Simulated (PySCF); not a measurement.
## Run report: Ru⁻, atomic calculation

Ru⁻, configuration 1s2 2s2 2p6 3s2 3p6 3d10 4s2 4p6 4d7 5s2, multiplicity 4. Computed at this level: unrestricted HF, aug-cc-pwCVDZ-PP with ECP28, scalar-relativistic core potential (PySCF).

### Input
```python
from pyscf import gto, scf, dft, mp, cc
mol = gto.M(atom="Ru 0 0 0", charge=-1, spin=3, symmetry="D2h",
            basis="aug-cc-pwCVDZ-PP",
            ecp="aug-cc-pwCVDZ-PP")
mf = scf.UHF(mol)
mf.irrep_nelec = {'Ag': (4, 3), 'B1g': (1, 1), 'B2g': (1, 0), 'B3g': (1, 0), 'B1u': (1, 1), 'B2u': (1, 1), 'B3u': (1, 1)}
mf.kernel()
```

The script is an equivalent of what the driver set up; the driver started from orbitals of its own, so the log can be shorter than this script's would be, and it computed the properties (radii, ⟨L²⟩, response) afterwards. It held the occupations shell by shell, which the script's counts by irreducible representation don't always enforce.

Hardware: 1 CPU thread, shared host.

### Log (extracts)
```
damping factor = 0
level_shift factor = 0
DIIS = <class 'pyscf.scf.diis.CDIIS'>
diis_start_cycle = 1
diis_space = 10
diis_damp = 0
SCF conv_tol = 1e-09
SCF conv_tol_grad = None
number electrons alpha = 10  beta = 7
cycle= 1 E= -93.8079430010537  delta_E= -0.00679  |g|= 0.03  |ddm|= 0.042
cycle= 2 E= -93.8082271879888  delta_E= -0.000284  |g|= 0.00739  |ddm|= 0.00995
cycle= 3 E= -93.8082566130531  delta_E= -2.94e-05  |g|= 0.00216  |ddm|= 0.00842
cycle= 4 E= -93.808260517118  delta_E= -3.9e-06  |g|= 0.00109  |ddm|= 0.00312
cycle= 5 E= -93.8082629586964  delta_E= -2.44e-06  |g|= 0.000173  |ddm|= 0.0057
cycle= 6 E= -93.8082631457919  delta_E= -1.87e-07  |g|= 8.1e-05  |ddm|= 0.00331
cycle= 7 E= -93.8082632528179  delta_E= -1.07e-07  |g|= 3.6e-05  |ddm|= 0.0036
cycle= 8 E= -93.8082632794966  delta_E= -2.67e-08  |g|= 7.89e-06  |ddm|= 0.00243
cycle= 9 E= -93.8082632803478  delta_E= -8.51e-10  |g|= 1.43e-06  |ddm|= 0.000482
converged SCF energy = -93.8082632803478  <S^2> = 3.973658  2S+1 = 4.110308
```

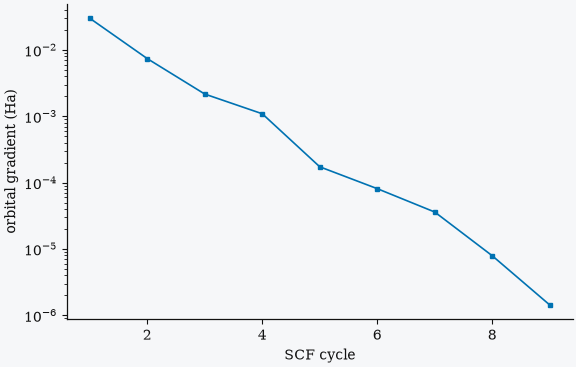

Figure 1. Convergence: orbital gradient against the SCF cycle. The residual falls at every step. It goes from 0.030 to 1.4×10⁻⁶ in 9 steps.

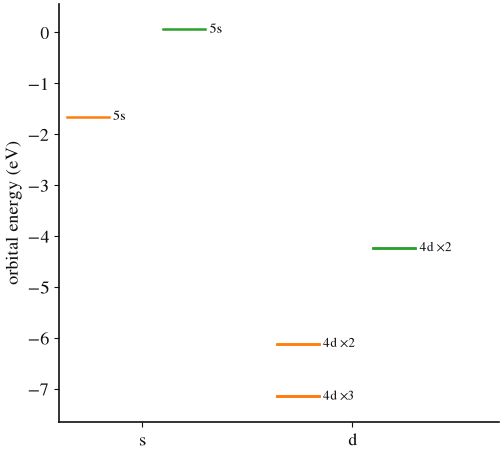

Figure 2. Orbital energies of the mean field, from the top down to −7.15 eV, by angular momentum, α spin at the left of each column and β at the right; ×n counts the orbitals under one label. The highest filled orbital is 5s β at 0.0561 eV, the lowest empty one p β at 3.14 eV. A filled level above zero isn't a property of the atom (see the remarks).

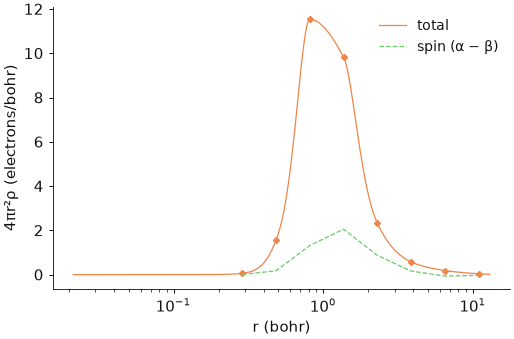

Figure 3. Spherically averaged radial density 4πr²ρ of the mean field (valence electrons alone, under a core potential) and its spin part; markers are the stored points, which are sparse, and the line is a monotone interpolation between them. The largest stored value is 11.5 electrons/bohr at r = 0.81 bohr. Root-mean-square radii of the shells: 4s 1.10, 4p 1.22, 4d 1.85, 5s 5.70 bohr. That of 5s is set by the basis, since the level lies above zero.

### Key numbers

```
                                                quantity                                        value
                                                 outcome  converged; a filled orbital lies above zero
total energy (valence electrons, under a core potential)                           −93.808263 hartree
                                                    ⟨S²⟩                                        3.974
                                                    ⟨L²⟩                                        12.06
                                          SCF iterations                                            9
                                                CPU time                      1.2 s (integrals apart)
```

### Notes

The highest filled orbital (5s, 0.0561 eV) lies above zero. Hartree–Fock in this basis doesn't bind the extra electron, and only the finite basis holds it.
